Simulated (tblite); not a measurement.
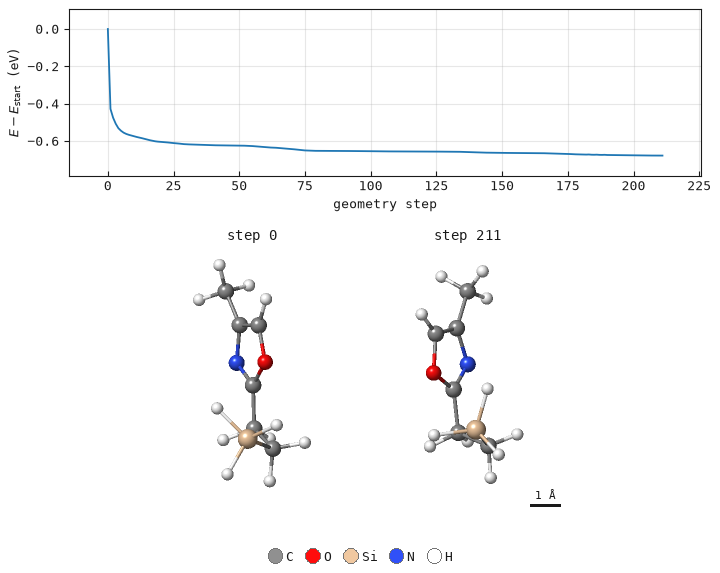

First and last geometry of a relaxation of C6H11NOSi, with the history of the run. A ball-and-stick model, seen from a free direction.

These are results of tblite, GFN2-xTB geometry optimisation, gas phase, not measurements. 

> What do the curves and the structures tell?

It converged. The atom that moves furthest after the best rigid fit is an H atom (2.12 Å). Largest moves by element: H 2.12 Å, O 1.66 Å, C 1.36 Å, Si 0.53 Å, N 0.52 Å. Near-neighbour distances that change, for instance: C–N 1.359 → 1.294 Å, C–O 1.302 → 1.356 Å, C–Si 1.861 → 1.908 Å, C–C 1.404 → 1.361 Å. Bond angles that change, for instance: O–C–C 130.4° → 119.1°, O–C–H 128.9° → 118.2°, C–C–H 125.0° → 133.6°. Among other motions, torsion angles change about C–C by about 80°, C–C by about 75°, C–Si by about 45°. After 211 geometry steps the energy has fallen by 0.678 eV. The run took 1.4 s on 1 thread of Arm Neoverse V2, with other jobs on the host.

| step | E − E(0), eV |
| --- | --- |
| 0 | 0.0000 |
| 1 | -0.4283 |
| 2 | -0.4753 |
| 3 | -0.5076 |
| 4 | -0.5314 |
| 5 | -0.5452 |
| 6 | -0.5553 |
| 7 | -0.5621 |
| 8 | -0.5669 |
| 9 | -0.5708 |
| 10 | -0.5749 |
| 21 | -0.6052 |
| 31 | -0.6182 |
| 42 | -0.6231 |
| 52 | -0.6251 |
| 63 | -0.6355 |
| 73 | -0.6477 |
| 84 | -0.6530 |
| 95 | -0.6538 |
| 105 | -0.6555 |
| 116 | -0.6561 |
| 126 | -0.6568 |
| 137 | -0.6589 |
| 148 | -0.6633 |
| 158 | -0.6643 |
| 169 | -0.6666 |
| 179 | -0.6718 |
| 190 | -0.6749 |
| 200 | -0.6771 |
| 211 | -0.6780 |
